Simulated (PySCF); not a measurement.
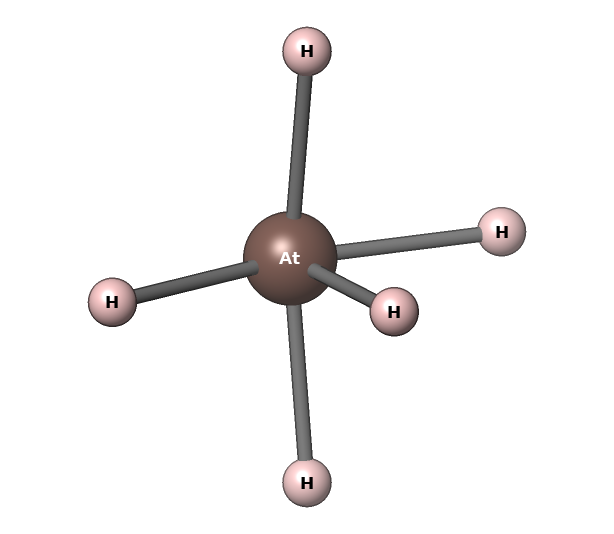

Ball-and-stick drawing of a structure. Every bond is drawn as one stick, whatever its order.

Question: Give the formula.

Answer: H5At, 6 atoms: 5 hydrogen and 1 astatine.

Question: How many bonds of each kind are drawn?

Answer: 5 At–H. Sticks follow a distance rule.

More results for the same structure follow; atom numbers are the same in all pictures, views and colours differ. The geometry was computed by an optimisation with PBE0/def2-TZVP with core potentials.

## Geometry

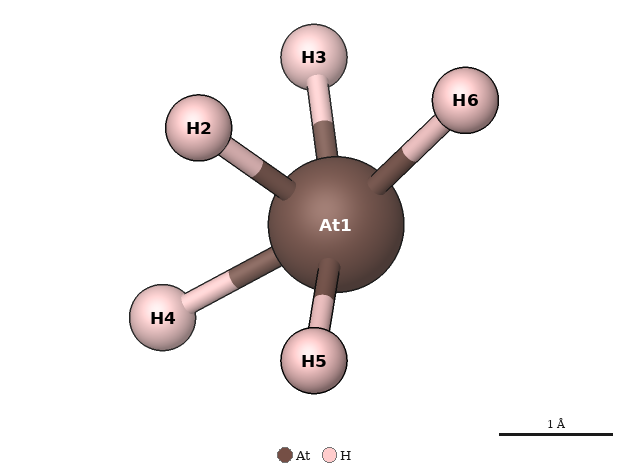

Numbered structure.

Give these bond angles: H2–At1–H3, H3–At1–H4.

```tsv
angle	degrees
H2–At1–H3	81.8
H3–At1–H4	88.8
```

## Vibrations

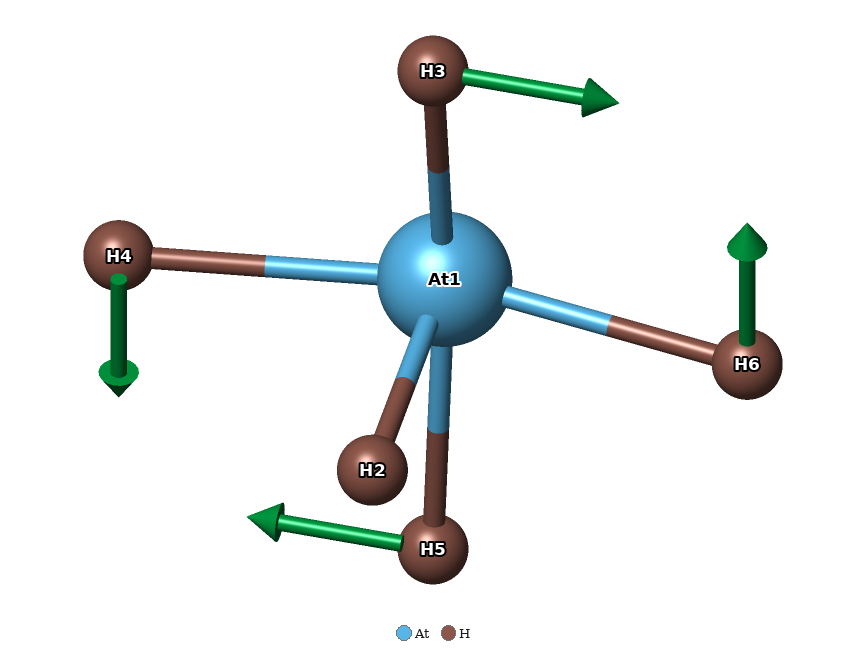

The arrows show one normal mode. Harmonic vibrations computed with RKS-based PBE0, At def2-TZVP with ECP60, H def2-TZVP; scalar-relativistic core potentials; density fitting (PySCF 2.14.0) at a stationary point of the same level.

Question: Describe the motion.

Answer: Mostly H–At–H bending.

Question: Estimate its harmonic wavenumber.

Answer: 524 cm⁻¹, infrared intensity 0.0 km/mol; it is mode 1 of 12 counted from the lowest.

## Charges

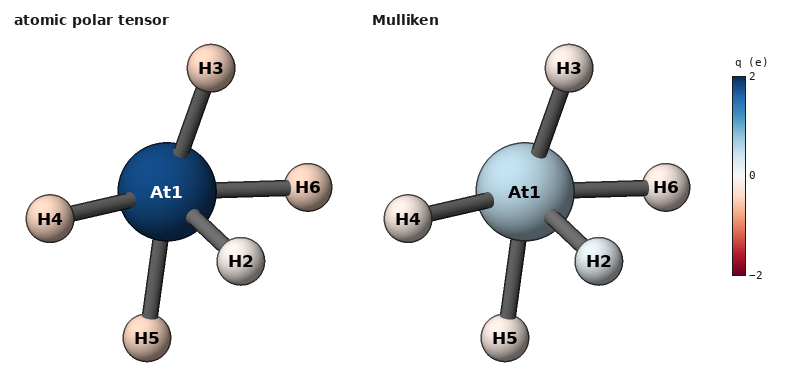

Atomic charges of one calculation by 2 schemes, on one colour scale. Method: PBE0/def2-TZVP, core potentials on At (PySCF 2.14.0).

Question: Which scheme gives the most polar picture (largest mean size of the charges)?

Answer: The atomic polar tensor charges are the largest in size here.

List the charges (e), one line for each set of equivalent atoms.

| atom | atomic polar tensor | Mulliken |
| --- | --- | --- |
| At1 | 1.79 | 0.53 |
| H2 | −0.11 | 0.16 |
| H3, H4, H5… | −0.42 | −0.17 |

## Bond orders

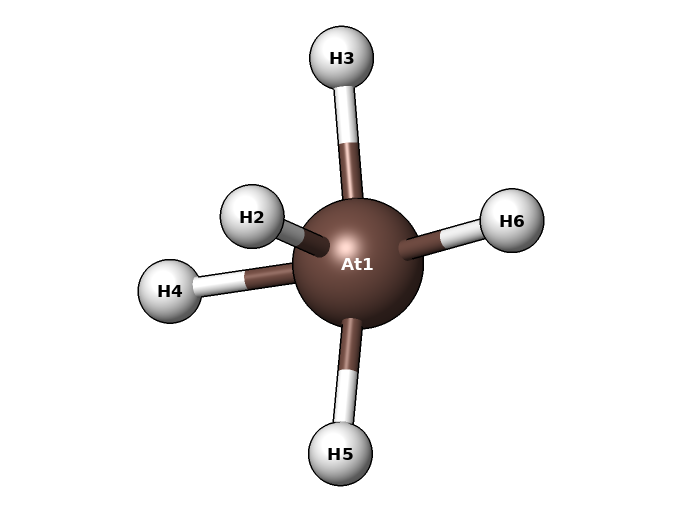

Every bond is drawn as one stick. Method: PBE0/def2-TZVP, core potentials on At (PySCF 2.14.0).

List the Mayer bond orders of At1–H2, At1–H3 (one bond of each equivalent set).

```tsv
bond	Mayer order	length (Å)
At1–H2	0.82	1.722
At1–H3	0.69	1.936
```

Mulliken values depend strongly on the basis set and can even reverse the polarity of a bond.

Run time: the PySCF run behind this (6 atoms in its input) took 49 s on 2 threads of Arm Neoverse N1. The host was shared with other jobs.
